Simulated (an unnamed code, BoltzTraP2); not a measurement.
# Carriers in Tl2S (invented, antifluorite type)

Wanted: the gap, valleys, effective masses and constant-relaxation-time transport of Tl2S (invented, antifluorite type).

Method: DFT PBEsol, scalar-relativistic, plane waves, PAW, in the unnamed code.

## 1. The structure

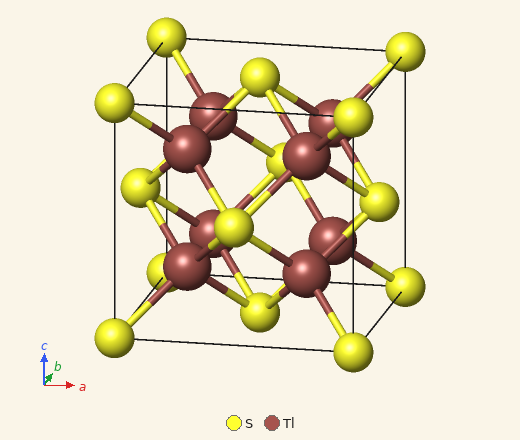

The cell as given, slightly off an axis (sulfur yellow, thallium brown). This picture shows the conventional cell, with its axes. Some periodic images of atoms are drawn too.

## 2. A first look on a coarse mesh

A cheap first run: it tells metal from semiconductor and sets the mesh and the occupations of what follows.

input.yaml reads:

```yaml
crystal:
  lattice:
    - [0.0, 3.00903, 3.00903]
    - [3.00903, 0.0, 3.00903]
    - [3.00903, 3.00903, 0.0]
  atoms:
    - { symbol: S, position: [0.0, 0.0, 0.0] }
    - { symbol: Tl, position: [0.25, 0.25, 0.25] }
    - { symbol: Tl, position: [0.75, 0.75, 0.75] }
kpoints:
  mp_grid: { grid: [6, 6, 6] }
hamiltonian:
  xc: pbesol
scf:
  occupations: { method: gaussian, width: 0.1 }
output:
  forces: true
  stress: true
  eigenvalues: true
```

On the command line:

```sh
$ dft run input.yaml --threads 2 --pin off --max-ram 5120MiB --backend cpu --events-out ev --progress --plain --runs-dir out
```

Numbers of over 12 decimals in the logs are rounded to 6 here.

The program printed:

```text
Engine: dft, aarch64-unknown-linux-gnu
Pseudopotentials: kind: paw
Pseudopotential: S, paw, valence charge 6, recommended cutoff 420 eV (normal), S.paw
Pseudopotential: Tl, paw, valence charge 13, recommended cutoff 420 eV (normal), Tl.paw
Functional definition: PBEsol
  exchange = pbesol_x
  correlation = pbesol_c
Crystal: 3 atoms, lattice volume = 54.489 Å³
Basis set: ecut = 420 eV, 1067 PW (Γ), exchange–correlation on 60×60×60 points (8 copies of the dense FFT grid, shifted against one another)
Bands: 20, of which v1, the nominal top of the filled ones, is band 16 counted from 1 (15 counted from 0)
Symmetry: 48 space group operations
Space group: Fm-3m (ITA 225), of the structure as read, at distance tolerance 3.8e-5 Å
k-points: 16 of 216
Non-local potential: S, projectors of the file, l = 0: 2, l = 1: 2, l = 2: 2
Non-local potential: Tl, projectors of the file, l = 0: 2, l = 1: 2, l = 2: 2, l = 3: 1
PAW form: soft (Blöchl's): semilocal exchange-correlation on the pseudo side does not see the compensation charge
PAW frozen core: S, regenerated for the run's functional, and the local potential with it (the file was generated under x = pbe(κ = 0.804, μ = 0.219515), c = pbe(β = 0.066725))
PAW frozen core: Tl, regenerated for the run's functional, and the local potential with it (the file was generated under x = pbe(κ = 0.804, μ = 0.219515), c = pbe(β = 0.066725))
PAW one-centre angular grid: S, 110 points (default); XC on 64 Gauss nodes
PAW one-centre angular grid: Tl, 590 points (default); XC on 64 Gauss nodes
Initial density: superposition of atomic densities (neutral atoms: chi_scale 0, normalization atom), corrected by the library's trained network
Initial wavefunctions: pseudopotential atomic-orbital guess
Functional: x = pbesol(κ = 0.804, μ = 0.123457), c = pbesol(β = 0.046)
SCF iter   1: F=—  HF=-23473.121212 eV  |F-HF|=—  |Δ(HF+E_count)|=         —  Δρ=5.83e-3  dr2=1.32e-2  ethr=1.77e-3  ⟨swp⟩=5.8  Hψ=1626  notcnv=0
preconditioner: auto → none  [insulator: Δε(μ)=0.233 eV  Ē_g=13.442 eV  σ=0.100 eV  W_gap=0.89  n_scr=14 (ndim 8)  ℏωp=28.5 eV  f_vac=0.000  D(μ)=0.43/eV (n_scr^D=0)  ε∞_Penn≈5.5]
SCF iter   2: F=—  HF=-23473.117409 eV  |F-HF|=—  |Δ(HF+E_count)|=   3.80e-3  Δρ=1.42e-3  dr2=5.30e-4  ethr=4.11e-5  ⟨swp⟩=2.1  Hψ=659  notcnv=0
SCF iter   3: F=—  HF=-23473.117474 eV  |F-HF|=—  |Δ(HF+E_count)|=   6.59e-5  Δρ=5.70e-4  dr2=9.81e-5  ethr=1.66e-6  ⟨swp⟩=2.1  Hψ=411  notcnv=0
SCF iter   4: F=—  HF=-23473.117479 eV  |F-HF|=—  |Δ(HF+E_count)|=   4.04e-6  Δρ=1.78e-4  dr2=3.37e-5  ethr=3.07e-7  ⟨swp⟩=2.0  Hψ=577  notcnv=0
iter 5 did not close the SCF: its close was put off for the readings that it lacked (scf_convergence_deferred on its scf_iter line)
SCF iter   5: F=-23473.117469 eV  HF=-23473.117469 eV  |F-HF|=9.26e-8  |Δ(HF+E_count)|=   9.50e-6  Δρ=1.96e-5  dr2=5.20e-8  ethr=1.05e-7  ⟨swp⟩=2.0  Hψ=409  notcnv=0
SCF iter   6: F=-23473.117469 eV  HF=-23473.117469 eV  |F-HF|=3.09e-9  |Δ(HF+E_count)|=   1.18e-7  Δρ=3.10e-6  dr2=4.02e-9  ethr=1.63e-10  ⟨swp⟩=2.4  Hψ=1235  notcnv=0
SCF 1 converged in 6 iterations: F = -23473.117469 eV  dr2 = 4.02e-9
  greatest PAW one-centre occupation: 0.961 electrons in one spin orbital (limit 2), on the Tl atom at site 2 (counted from 0), in its partial waves of l = 2
SCF converged after 6 iterations
Free energy (F): -23473.117469 eV
Harris-Foulkes:  -23473.117469 eV  (|F-HF|=3.09e-9)
Internal energy: -23473.115493 eV  (E = F + TS)
E sigma→0 (E₀):  -23473.116481 eV
Entropy (-TS):   -0.001977 eV (-0.659 meV/atom)
Fermi energy:    15.653722 eV
--- Per-component energies (eV) ---
  E_band       = 163.779955
  E_kinetic    = 795.639951
  E_local      = -1563.929403  (includes V_loc(G=0)·N_el)
  E_nonlocal   = 670.460307
  E_hartree    = 599.307665
  E_xc         = -564.715832
  E_vxc        = -386.068496  (∫ρ·V_xc dr)
  E_paw        = -20618.561355  (= ΣΔE_a)
  E_vpaw       = -550.940583  (= ΣTr[D̂ρ^β])
  E_aug_tail   = 0.000067  (compensation charges beyond the density's cutoff)
  E_ewald      = -2791.455371
  E_core_change = 0.138479  (= ΣΔE_core)
  E_smearing   = -0.001977  (= −TS)
  E_closure    = 0.000000  (closes the sum)
  Σ components = -23473.117469   (vs F -23473.117469, Δ=0.00e0)
--- Forces (eV/Å), atoms counted from 1 ---
  atom   1  S     -0.00000000    -0.00000000     0.00000000
  atom   2  Tl     0.00000000     0.00000000     0.00000000
  atom   3  Tl     0.00000000     0.00000000     0.00000000
  max |Σ_I F_I| component: 6.48e-17 eV/Å
--- Stress (GPa, compression-positive) ---
       52.531065      -0.000000      -0.000000
       -0.000000      52.531065      -0.000000
       -0.000000       0.000000      52.531065
  P = ⅓ Tr σ = 52.5311 GPa (525.311 kbar)
--- Band table (eV; the first three rows and the last of 16) ---
  k-point 0: bands = [... 12 lower, 11.9995, 11.9995, 11.9995, 15.1005, 15.1274, 15.1274, 15.1274, 21.9842]
  k-point 1: bands = [... 12 lower, 11.2018, 11.6720, 11.6720, 13.8830, 15.7536, 15.7536, 18.1421, 20.8948]
  k-point 2: bands = [... 12 lower, 10.0971, 11.2339, 11.2339, 15.5117, 16.5406, 16.5406, 18.4830, 20.9517]
  k-point 15: bands = [... 12 lower, 7.4960, 8.4577, 13.1860, 14.9010, 15.9300, 17.8031, 20.6505, 21.6137]
```

Wall time 0.74 s (2 threads of Arm Neoverse V2, shared host); peak memory 0.29 GiB; 1.3 s of CPU time.

Numbers from this step:

```
free energy                  : -23473.1175 eV
energy at zero smearing      : -23473.1165 eV
smearing term TS             : 0.001977 eV
pressure                     : 52.53 GPa
energy per atom              : -7824.3722 eV
volume per atom              : 18.16 Å³
gap on the ground-state mesh : 0 eV
```

The cell starts compressed (52.5 GPa), and the mesh shows no gap.

## 3. Rough relaxation

The start is far from rest, so a rough relaxation on the coarse mesh comes first.

input.yaml, as its differences from that of step 2:

```diff
@@ -19 +19,6 @@
   eigenvalues: true
+relax:
+  adjacent_minimum: "off"
+  f_tol: 0.05
+  max_steps: 80
+  cell: { stress_tol: 0.5 }
```

The program printed:

```text
[...]
Crystal: 3 atoms, lattice volume = 54.489 Å³
Basis set: ecut = 420 eV, 1067 PW (Γ), exchange–correlation on 60×60×60 points (8 copies of the dense FFT grid, shifted against one another)
Bands: 20, of which v1, the nominal top of the filled ones, is band 16 counted from 1 (15 counted from 0)
Symmetry: 48 space group operations
[...]
k-points: 16 of 216
[...]
SCF iter   1: F=—  HF=-23473.121213 eV  |F-HF|=—  |Δ(HF+E_count)|=         —  Δρ=5.83e-3  dr2=1.32e-2  ethr=1.77e-3  ⟨swp⟩=5.8  Hψ=1626  notcnv=0
[...]
SCF iter   6: F=-23473.117469 eV  HF=-23473.117469 eV  |F-HF|=3.10e-9  |Δ(HF+E_count)|=   1.18e-7  Δρ=3.10e-6  dr2=4.03e-9  ethr=1.63e-10  ⟨swp⟩=2.4  Hψ=1235  notcnv=0
SCF 1 converged in 6 iterations: F = -23473.117469 eV  dr2 = 4.03e-9
[...]
relax step   1: F+E_penalty+E_count = -23473.11746912 eV  Δ(F+E_penalty+E_count) = +0.000e0 eV  max|allowed force component| = 2.776e-17 eV/Å  Δτ_max = 0.0000 Å  P = +52.531 GPa  Ω = 54.489 Å³  (6 SCF iters, dr2 threshold 1.00e-7 eV, accepted)
Crystal: 3 atoms, lattice volume = 62.853 Å³
Basis set: ecut = 420 eV, 1243 PW (Γ), exchange–correlation on 60×60×60 points (8 copies of the dense FFT grid, shifted against one another)
[...]
iter 1 solved again at ethr=6.01e-5 eV; its pass at ethr=3.10e-3 eV (dr2=1.92e-2 eV) is discarded
[...]
SCF iter   6: F=-23475.106793 eV  HF=-23475.106793 eV  |F-HF|=6.32e-8  |Δ(HF+E_count)|=   3.81e-7  Δρ=1.09e-5  dr2=1.32e-7  ethr=9.37e-10  ⟨swp⟩=5.2  Hψ=1476  notcnv=0
SCF 2 converged in 6 iterations: F = -23475.106793 eV  dr2 = 1.32e-7
[...]
relax step   2: F+E_penalty+E_count = -23475.10679321 eV  Δ(F+E_penalty+E_count) = -1.989e0 eV  max|allowed force component| = 5.089e-17 eV/Å  Δτ_max = 0.0000 Å  P = +26.745 GPa  Ω = 62.853 Å³  energy of the carried Pulay correction = -3.435e-3 eV  (6 SCF iters, dr2 threshold 3.00e-7 eV, accepted)
Crystal: 3 atoms, lattice volume = 72.032 Å³
Basis set: ecut = 420 eV, 1411 PW (Γ), exchange–correlation on 60×60×60 points (8 copies of the dense FFT grid, shifted against one another)
[...]
SCF iter   6: F=-23476.169929 eV  HF=-23476.169929 eV  |F-HF|=5.33e-8  |Δ(HF+E_count)|=   3.27e-7  Δρ=9.44e-6  dr2=1.38e-7  ethr=9.37e-10  ⟨swp⟩=5.1  Hψ=1330  notcnv=0
SCF 3 converged in 6 iterations: F = -23476.169929 eV  dr2 = 1.38e-7
[...]
relax step   3: F+E_penalty+E_count = -23476.16992947 eV  Δ(F+E_penalty+E_count) = -1.063e0 eV  max|allowed force component| = 1.419e-16 eV/Å  Δτ_max = 0.0000 Å  P = +11.988 GPa  Ω = 72.032 Å³  energy of the carried Pulay correction = -6.687e-3 eV  (6 SCF iters, dr2 threshold 3.00e-7 eV, accepted)
[...]
relax step   4: F+E_penalty+E_count = -23476.62719796 eV  Δ(F+E_penalty+E_count) = -4.573e-1 eV  max|allowed force component| = 1.897e-16 eV/Å  Δτ_max = 0.0000 Å  P = +3.037 GPa  Ω = 82.332 Å³  energy of the carried Pulay correction = -9.828e-3 eV  (6 SCF iters, dr2 threshold 3.00e-7 eV, accepted)
[...]
relax step   5: F+E_penalty+E_count = -23476.66705181 eV  Δ(F+E_penalty+E_count) = -3.985e-2 eV  max|allowed force component| = 8.327e-17 eV/Å  Δτ_max = 0.0000 Å  P = -0.784 GPa  Ω = 88.427 Å³  energy of the carried Pulay correction = -1.148e-2 eV  (5 SCF iters, dr2 threshold 3.00e-7 eV, accepted)
[...]
relax step   6: F+E_penalty+E_count = -23476.67058307 eV  Δ(F+E_penalty+E_count) = -3.531e-3 eV  max|allowed force component| = 2.066e-16 eV/Å  Δτ_max = 0.0000 Å  P = +0.074 GPa  Ω = 87.006 Å³  energy of the carried Pulay correction = -1.111e-2 eV  (4 SCF iters, dr2 threshold 3.00e-7 eV, accepted)
[...]
relax step   7: F+E_penalty+E_count = -23476.75139271 eV  Δ(F+E_penalty+E_count) = -8.081e-2 eV  max|allowed force component| = 2.128e-16 eV/Å  Δτ_max = 0.0000 Å  P = +1.793 GPa  Ω = 87.006 Å³  stress off target by 1.79e0 GPa  SCF on the basis re-selected at this cell (its energy is not comparable with the rows above)  (7 SCF iters)
[...]
relax step   8: F+E_penalty+E_count = -23476.77306723 eV  Δ(F+E_penalty+E_count) = -2.167e-2 eV  max|allowed force component| = 1.511e-16 eV/Å  Δτ_max = 0.0000 Å  P = +0.638 GPa  Ω = 89.961 Å³  energy of the carried Pulay correction = -4.810e-4 eV  (5 SCF iters, dr2 threshold 3.00e-7 eV, accepted)
[...]
relax step   9: F+E_penalty+E_count = -23476.77642894 eV  Δ(F+E_penalty+E_count) = -3.362e-3 eV  max|allowed force component| = 1.357e-16 eV/Å  Δτ_max = 0.0000 Å  P = +0.049 GPa  Ω = 91.679 Å³  energy of the carried Pulay correction = -7.500e-4 eV  (5 SCF iters, dr2 threshold 3.00e-7 eV, accepted)
[...]
SCF iter   5: F=-23476.777159 eV  HF=-23476.777159 eV  |F-HF|=6.69e-10  |Δ(HF+E_count)|=   2.60e-9  Δρ=7.85e-7  dr2=2.38e-10  ethr=9.37e-12  ⟨swp⟩=2.9  Hψ=1252  notcnv=0
SCF 10 converged in 5 iterations: F = -23476.777159 eV  dr2 = 2.38e-10
relax step  10: F+E_penalty+E_count = -23476.77715945 eV  Δ(F+E_penalty+E_count) = -7.305e-4 eV  max|allowed force component| = 1.018e-16 eV/Å  Δτ_max = 0.0000 Å  P = +0.046 GPa  Ω = 91.679 Å³  stress off target by 4.61e-2 GPa  SCF on the basis re-selected at this cell (its energy is not comparable with the rows above)  (5 SCF iters)
[...]
SCF converged after 5 iterations
Free energy (F): -23476.777159 eV
[...]
Internal energy: -23476.777027 eV  (E = F + TS)
E sigma→0 (E₀):  -23476.777093 eV
Entropy (-TS):   -0.000132 eV (-0.044 meV/atom)
Fermi energy:    7.110998 eV
[...]
--- Stress (GPa, compression-positive) ---
        0.046086      -0.000000      -0.000000
       -0.000000       0.046086      -0.000000
        0.000000       0.000000       0.046086
  P = ⅓ Tr σ = 0.0461 GPa (0.461 kbar)
--- Band table (eV; the first three rows and the last of 16) ---
  k-point 0: bands = [... 12 lower, 4.2705, 5.0030, 5.0030, 5.0030, 8.1051, 8.1051, 8.1051, 12.6342]
  k-point 1: bands = [... 12 lower, 3.4690, 4.8593, 4.8593, 5.2974, 8.4246, 8.4246, 9.1843, 11.9191]
  k-point 2: bands = [... 12 lower, 2.2755, 4.6316, 4.6316, 6.2986, 8.9001, 8.9001, 9.9306, 11.7242]
  k-point 15: bands = [... 12 lower, 1.3837, 3.5094, 5.1835, 6.7974, 7.3062, 9.2372, 10.8527, 12.0119]
--- Relaxed structure (8 steps of the walk, 8 accepted, 2 SCFs on fresh bases) ---
  F+E_penalty+E_count = -23476.77715945 eV   max|allowed force component| = 1.018e-16 eV/Å   (the final SCF, on the basis selected at the relaxed cell)
  cell:  # Å, volume = 91.6788 Å³
    - [0, 3.578873, 3.578873]
    - [3.578873, 0, 3.578873]
    - [3.578873, 3.578873, 0]
  atoms:
    - { symbol: S, position: [0, 0, 0] }
    - { symbol: Tl, position: [0.250000, 0.250000, 0.250000] }
    - { symbol: Tl, position: [0.750000, 0.750000, 0.750000] }
```

It took 6.8 s on 2 threads; peak memory 0.35 GiB.

Step by step:

```csv
step,energy less that of the first step (eV),largest force component (eV/Å),pressure (GPa),volume (Å³)
1,0.0000,0.0000,52.53,54.49
2,-1.9893,0.0000,26.75,62.85
3,-3.0525,0.0000,11.99,72.03
4,-3.5097,0.0000,3.04,82.33
5,-3.5496,0.0000,-0.78,88.43
6,-3.5531,0.0000,0.07,87.01
7*,-3.6339,0.0000,1.79,87.01
8,-3.6556,0.0000,0.64,89.96
9,-3.6590,0.0000,0.05,91.68
10*,-3.6597,0.0000,0.05,91.68
```

Relaxation steps marked * repeat the geometry before them on a plane-wave basis chosen anew for their cell, so energy and pressure can jump there.

The run keeps the 48 symmetry operations that it works with, so distortions that break them were not tested.

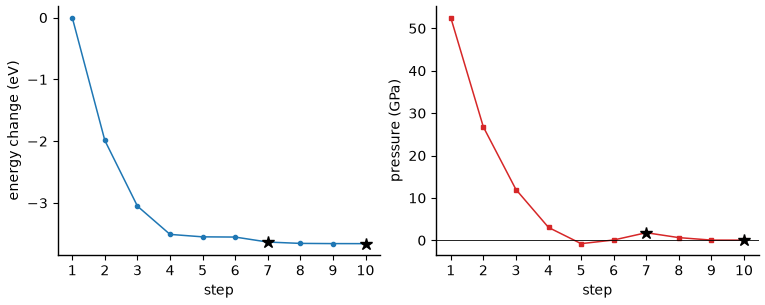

Energy and pressure along the relaxation. Stars mark steps on a basis chosen anew.

```
     cell as run  before  after   change
           a (Å)   4.255  5.061  +18.9 %
           b (Å)   4.255  5.061  +18.9 %
           c (Å)   4.255  5.061  +18.9 %
volume (Å³/atom)   18.16  30.56  +68.3 %
```

The relaxed structure:

```cif
data_structure
_symmetry_space_group_name_H-M 'P 1'
_symmetry_Int_Tables_number 1
_cell_length_a 5.0613
_cell_length_b 5.0613
_cell_length_c 5.0613
_cell_angle_alpha 60.000
_cell_angle_beta 60.000
_cell_angle_gamma 60.000
_cell_volume 91.68
loop_
_atom_site_label
_atom_site_type_symbol
_atom_site_fract_x
_atom_site_fract_y
_atom_site_fract_z
_atom_site_occupancy
S1 S 0.00000 0.00000 0.00000 1
Tl2 Tl 0.25000 0.25000 0.25000 1
Tl3 Tl 0.75000 0.75000 0.75000 1
```

This step gave:

```yaml
free_energy: -23476.7772 eV
energy_at_zero_smearing: -23476.7771 eV
pressure: 0.04609 GPa
energy_per_atom: -7825.5924 eV
volume_per_atom: 30.56 Å³
vbm_k: 0, 0, -0.5
cbm_k: 0.1667, -0.5, -0.3333
gap_on_the_ground_state_mesh: 0.3634 eV
direct_gap_on_the_ground_state_mesh: 0.5088 eV
```

The relaxation ends with a pressure of 0.05 GPa.

## 4. Relaxing the structure

Gaps and masses hang on the geometry, which is therefore relaxed at this level first.

input.yaml reads:

```yaml
crystal:
  lattice:
    - [0.0, 3.5788728119, 3.5788728119]
    - [3.5788728119, 0.0, 3.5788728119]
    - [3.5788728119, 3.5788728119, 0.0]
  atoms:
    - { symbol: S, position: [0.0, 0.0, 0.0] }
    - { symbol: Tl, position: [0.25, 0.25, 0.25] }
    - { symbol: Tl, position: [0.75, 0.75, 0.75] }
kpoints:
  mp_grid: { grid: [10, 10, 10] }
hamiltonian:
  xc: pbesol
scf:
  occupations: { method: gaussian, width: 0.02 }
output:
  forces: true
  stress: true
  eigenvalues: true
  write_density: true
  write_potential: true
  elf: true
  volumetric_format: npy
relax:
  adjacent_minimum: "off"
  f_tol: 0.005
  max_steps: 80
  cell: { stress_tol: 0.05 }
```

The program printed:

```text
[...]
Crystal: 3 atoms, lattice volume = 91.679 Å³
Basis set: ecut = 420 eV, 1807 PW (Γ), exchange–correlation on 72×72×72 points (8 copies of the dense FFT grid, shifted against one another)
Bands: 20, of which v1, the nominal top of the filled ones, is band 16 counted from 1 (15 counted from 0)
Symmetry: 48 space group operations
[...]
k-points: 47 of 1000
[...]
SCF iter   1: F=—  HF=-23476.794802 eV  |F-HF|=—  |Δ(HF+E_count)|=         —  Δρ=5.34e-3  dr2=5.63e-2  ethr=1.77e-3  ⟨swp⟩=5.9  Hψ=4374  notcnv=0
[...]
SCF iter   6: F=-23476.779162 eV  HF=-23476.779162 eV  |F-HF|=1.40e-8  |Δ(HF+E_count)|=   5.30e-7  Δρ=3.04e-6  dr2=1.37e-8  ethr=3.13e-10  ⟨swp⟩=9.2  Hψ=6787  notcnv=0
SCF 1 converged in 6 iterations: F = -23476.779162 eV  dr2 = 1.37e-8
[...]
relax step   1: F+E_penalty+E_count = -23476.77916157 eV  Δ(F+E_penalty+E_count) = +0.000e0 eV  max|allowed force component| = 3.084e-17 eV/Å  Δτ_max = 0.0000 Å  P = -0.046 GPa  Ω = 91.679 Å³  (6 SCF iters, dr2 threshold 1.00e-7 eV, accepted)
[...]
SCF iter   5: F=-23476.779162 eV  HF=-23476.779162 eV  |F-HF|=3.64e-12  |Δ(HF+E_count)|=  2.91e-11  Δρ=5.99e-8  dr2=3.48e-12  ethr=1.00e-12  ⟨swp⟩=5.0  Hψ=4124  notcnv=0
SCF 2 converged in 5 iterations: F = -23476.779162 eV  dr2 = 3.48e-12
relax step   2: F+E_penalty+E_count = -23476.77916158 eV  Δ(F+E_penalty+E_count) = -6.268e-9 eV  max|allowed force component| = 4.472e-17 eV/Å  Δτ_max = 0.0000 Å  P = -0.046 GPa  Ω = 91.679 Å³  stress off target by 4.59e-2 GPa  SCF on the basis re-selected at this cell (its energy is not comparable with the rows above)  (5 SCF iters)
[...]
SCF converged after 5 iterations
Free energy (F): -23476.779162 eV
[...]
Internal energy: -23476.779162 eV  (E = F + TS)
E sigma→0 (E₀):  -23476.779162 eV
Fermi energy:    7.074879 eV
[...]
--- Stress (GPa, compression-positive) ---
       -0.045894       0.000000      -0.000000
       -0.000000      -0.045894      -0.000000
        0.000000       0.000000      -0.045894
  P = ⅓ Tr σ = -0.0459 GPa (-0.459 kbar)
--- Band table (eV; the first three rows and the last of 47) ---
  k-point 0: bands = [... 12 lower, 4.2700, 4.9887, 4.9887, 4.9887, 8.1031, 8.1031, 8.1031, 12.6330]
  k-point 1: bands = [... 12 lower, 3.9574, 4.9309, 4.9309, 5.0495, 8.2299, 8.2299, 8.5879, 12.2208]
  k-point 2: bands = [... 12 lower, 3.1985, 4.7971, 4.7971, 5.4552, 8.5323, 8.5323, 9.4528, 11.8406]
  k-point 46: bands = [... 12 lower, 1.1489, 3.4666, 5.5482, 6.5308, 7.5811, 8.8842, 11.0116, 11.7157]
--- Relaxed structure (1 steps of the walk, 1 accepted, 1 SCFs on fresh bases) ---
[...]
cell:  # Å, volume = 91.6788 Å³
    - [0.0, 3.5788728119, 3.5788728119]
    - [3.5788728119, 0.0, 3.5788728119]
    - [3.5788728119, 3.5788728119, 0.0]
  atoms:
    - { symbol: S, position: [0.0, 0.0, 0.0] }
    - { symbol: Tl, position: [0.250000, 0.250000, 0.250000] }
    - { symbol: Tl, position: [0.750000, 0.750000, 0.750000] }
```

Wall time 4.8 s (2 threads); peak memory 0.4 GiB.

Little changed from the start: no atom moved by 0.005 Å and no cell edge by 0.1 %.

This step gave:

```
free energy                         : -23476.7792 eV
pressure                            : -0.04589 GPa
energy per atom                     : -7825.5931 eV
VBM k                               : 0, 0.4, -0.4
CBM k                               : 0.1, -0.5, -0.4
gap on the ground-state mesh        : 0.1647 eV
direct gap on the ground-state mesh : 0.2037 eV
```

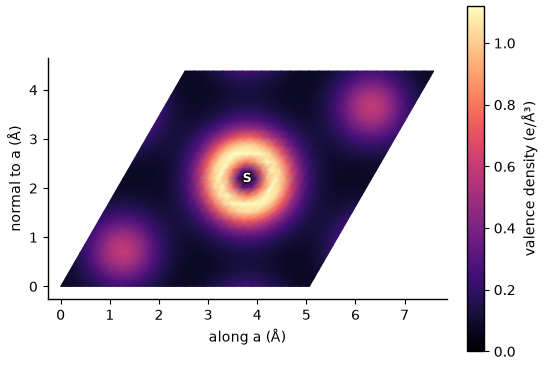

Valence density in the ac plane of the cell as run, not the conventional one, at fractional y = 0.000, with atoms of S within 0.2 Å of it. It is the smooth field of the valence electrons, not physical close to the nuclei. The map starts off the cell's origin, so that atoms lie inside it.

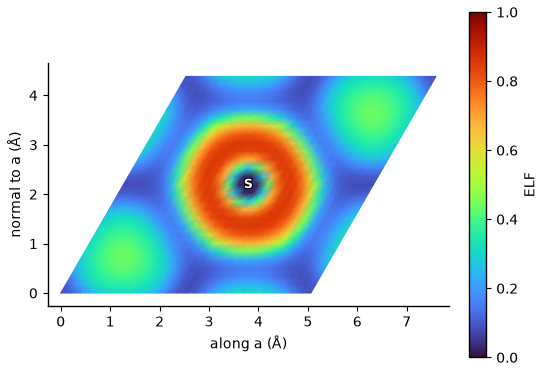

ELF in the ac plane of the cell as run, not the conventional one, at fractional y = 0.000, with atoms of S within 0.2 Å of it. It is the smooth field of the valence electrons, not physical close to the nuclei. The map starts off the cell's origin, so that atoms lie inside it.

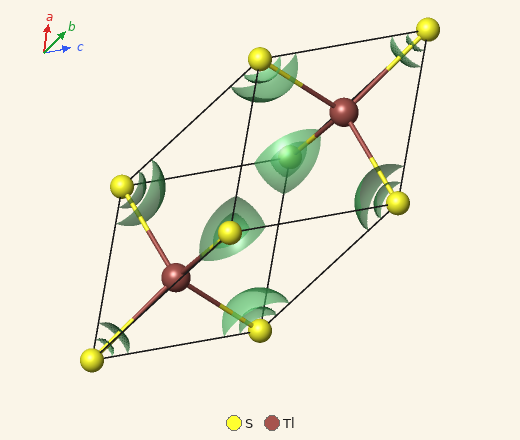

Surface of ELF = 0.78. Drawn on the cell as run, not the conventional one.

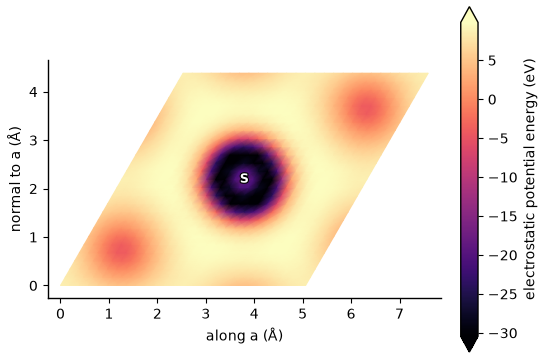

Electrostatic potential energy in the ac plane of the cell as run, not the conventional one, at fractional y = 0.000, with atoms of S within 0.2 Å of it. With pseudopotentials it is smooth inside the atoms' cores, unlike the true potential. The map starts off the cell's origin, so that atoms lie inside it.

[end of part 1 of 3]

[Launcher and loader lines and one remark on files are left out of these logs.]

[Logs are printed without paths, hosts, clocks, repeated set-up lines and the standing remarks that a program may print on its own settings, such as how far it seeks lower states.]

[Hosts, paths, dates, database ids (printed as entryN), source tags and the programs' standing remarks are cut or masked in the printed files.]
